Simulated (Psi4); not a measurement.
**C2H2S (SMILES C#CS) at CAM-B3LYP/cc-pwCVTZ (density fitting, sweep point 5)**

Aim: the vertical ionisation energy of C2H2S at CAM-B3LYP/cc-pwCVTZ (density fitting, sweep point 5), from 2 runs. The job is set up through a Python script.

Program for the calculation: Psi4 1.11.

### 1 The system as given

The species is C2H2S (5 atoms), meant as a singlet with charge 0. SMILES: `C#CS`. The coordinates come from a PBE0-D4/def2-TZVP relaxation.

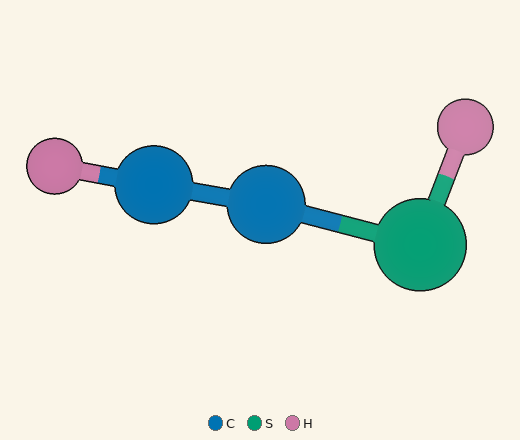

The structure, seen from a chosen angle (carbon blue, sulfur teal, hydrogen pink).

### 2 The energy at CAM-B3LYP/cc-pwCVTZ (density fitting, sweep point 5)

File job.py:

```python
import psi4

psi4.set_memory('1600 MB')
psi4.set_num_threads(1)
psi4.set_output_file('c2h2s.out', False)

molecule = psi4.geometry("""
0 1
C     -1.196800    -0.342000     0.001900
C      0.000700    -0.223700     0.026100
S      1.678900    -0.197600     0.083400
H     -2.256800    -0.433400    -0.021800
H      1.823900     1.123100    -0.131000
symmetry c1
""")

psi4.set_options(dict(basis='cc-pwCVTZ', puream=True, scf_type='df', dft_radial_points=99, dft_spherical_points=590))

e_tot = psi4.energy("cam-b3lyp", molecule=molecule)
print('E =', round(e_tot, 9))
```

The run is started by

```sh
$ python job.py
```

c2h2s.out:

```text
[...]
  Running in c1 symmetry.
[...]
  Nuclear repulsion =   78.999381575899974
[...]
  Multiplicity = 1
[...]
  Nalpha       = 15
  Nbeta        = 15
[...]
    Number of basis functions: 173
[...]
   @DF-RKS iter   1:  -475.34979376445119   -3.55655e-01   3.91317e-03 DIIS/ADIIS
[...]
   @DF-RKS iter   8:  -475.54208950740895   -2.29037e-07   3.47562e-07 DIIS
[...]
    Orbital Energies [Eh]
    ---------------------
    Doubly Occupied:
       1A    -88.958940     2A    -10.276596     3A    -10.253388
       4A     -8.043047     5A     -6.007052     6A     -6.003190
       7A     -5.997699     8A     -0.899635     9A     -0.807115
      10A     -0.616523    11A     -0.555050    12A     -0.469828
      13A     -0.416424    14A     -0.353236    15A     -0.302358
[...]
  @DF-RKS Final Energy:  -475.54208950740895
   => Energetics <=
    Nuclear Repulsion Energy =             78.9993815758999745
    One-Electron Energy =                -809.8789614808661099
    Two-Electron Energy =                 283.3112680077091454
    DFT Exchange-Correlation Energy =     -27.9737776101519557
    Empirical Dispersion Energy =           0.0000000000000000
    VV10 Nonlocal Energy =                  0.0000000000000000
    Total Energy =                       -475.5420895074089458
[...]
 Multipole Moments:
 ------------------------------------------------------------------------------------
     Multipole            Electronic (a.u.)      Nuclear  (a.u.)        Total (a.u.)
 ------------------------------------------------------------------------------------
 L = 1.  Multiply by 2.5417464519 to convert [e a0] to [Debye]
 Dipole X            :          1.5884772           -1.6366175           -0.0481403
 Dipole Y            :         -0.7277514            1.0482953            0.3205439
 Dipole Z            :          0.1793557           -0.2344416           -0.0550859
 Magnitude           :                                                    0.3287861
[...]
```

Standard output:

```text
E = -475.542089507
```

It took 16 s on 1 thread of Intel Xeon Platinum 8488C (Sapphire Rapids), shared host; peak memory 1 GiB.

### 3 The doublet cation, same level

File run.py:

```python
import psi4

psi4.set_memory(1600000000)
psi4.set_num_threads(1)
psi4.set_output_file('psi4.out', False)

geom = psi4.geometry("""
1 2
C     -1.196800    -0.342000     0.001900
C      0.000700    -0.223700     0.026100
S      1.678900    -0.197600     0.083400
H     -2.256800    -0.433400    -0.021800
H      1.823900     1.123100    -0.131000
symmetry c1
""")

options = {'basis': 'cc-pwCVTZ', 'reference': 'uks', 'puream': True, 'scf_type': 'df', 'dft_radial_points': 99, 'dft_spherical_points': 590, 'maxiter': 150}
psi4.set_options(options)

e = psi4.energy('cam-b3lyp', molecule=geom)
print('E =', round(e, 9))
```

The run is started by

```sh
$ python run.py
```

psi4.out:

```text
[...]
  Running in c1 symmetry.
[...]
  Nuclear repulsion =   78.999381575899974
[...]
  Multiplicity = 2
[...]
  Nalpha       = 15
  Nbeta        = 14
[...]
    Number of basis functions: 173
[...]
   @DF-UKS iter   1:  -475.01784866501248   -2.37095e-02   3.54999e-03 DIIS/ADIIS
[...]
   @DF-UKS iter  11:  -475.19828219488477   -1.77111e-07   5.15962e-07 DIIS
[...]
   @S^2 Observed:                7.707342509E-01
[...]
    Orbital Energies [Eh]
    ---------------------
    Alpha Occupied:
       1A    -89.269705     2A    -10.553665     3A    -10.550930
       4A     -8.348931     5A     -6.312435     6A     -6.310602
       7A     -6.306145     8A     -1.181833     9A     -1.097227
      10A     -0.875180    11A     -0.822055    12A     -0.739040
      13A     -0.702560    14A     -0.620402    15A     -0.599365
    Alpha Virtual:
      16A     -0.211160    17A     -0.180358    18A     -0.158370
      19A     -0.146133    20A     -0.064572    21A     -0.006708
      22A      0.025363    23A      0.057686    24A      0.069980
      25A      0.083324    26A      0.089622    27A      0.107730
[...]
  @DF-UKS Final Energy:  -475.19828219488477
   => Energetics <=
    Nuclear Repulsion Energy =             78.9993815758999745
    One-Electron Energy =                -801.4124321909248465
    Two-Electron Energy =                 274.9952438890822464
    DFT Exchange-Correlation Energy =     -27.7804754689421287
    Empirical Dispersion Energy =           0.0000000000000000
    VV10 Nonlocal Energy =                  0.0000000000000000
    Total Energy =                       -475.1982821948847686
[...]
 Multipole Moments:
 ------------------------------------------------------------------------------------
     Multipole            Electronic (a.u.)      Nuclear  (a.u.)        Total (a.u.)
 ------------------------------------------------------------------------------------
 L = 1.  Multiply by 2.5417464519 to convert [e a0] to [Debye]
 Dipole X            :          1.2093602           -1.6366175           -0.4272574
 Dipole Y            :         -0.6526001            1.0482953            0.3956952
 Dipole Z            :          0.1529547           -0.2344416           -0.0814869
 Magnitude           :                                                    0.5880167
[...]
```

On the terminal:

```text
E = -475.198282195
```

Wall time 29 s (1 thread of Intel Xeon Platinum 8488C (Sapphire Rapids), shared host); peak memory 1 GiB.

### 4 What came out

Level: CAM-B3LYP/cc-pwCVTZ (density fitting, sweep point 5).

| quantity | value |
| --- | --- |
| singlet C2H2S: total energy | -475.54209 Eh |
| singlet C2H2S: dipole moment | 0.84 D |
| singlet C2H2S: HOMO energy | -8.23 eV |
| singlet C2H2S: LUMO energy | 0.84 eV |
| singlet C2H2S: HOMO–LUMO gap | 9.07 eV |
| doublet cation: total energy | -475.19828 Eh |
| doublet cation: HOMO energy (highest over α and β) | -16.31 eV |
| doublet cation: LUMO energy (lowest over α and β) | -10.49 eV |
| doublet cation: ⟨S²⟩ | 0.771 |
| vertical ionisation energy (to the doublet cation) | 9.355 eV |

In words: Removing an electron at fixed nuclei costs 9.36 eV (903 kJ/mol). The negative HOMO energy of the first species, 8.23 eV, lies 1.13 eV below that difference.
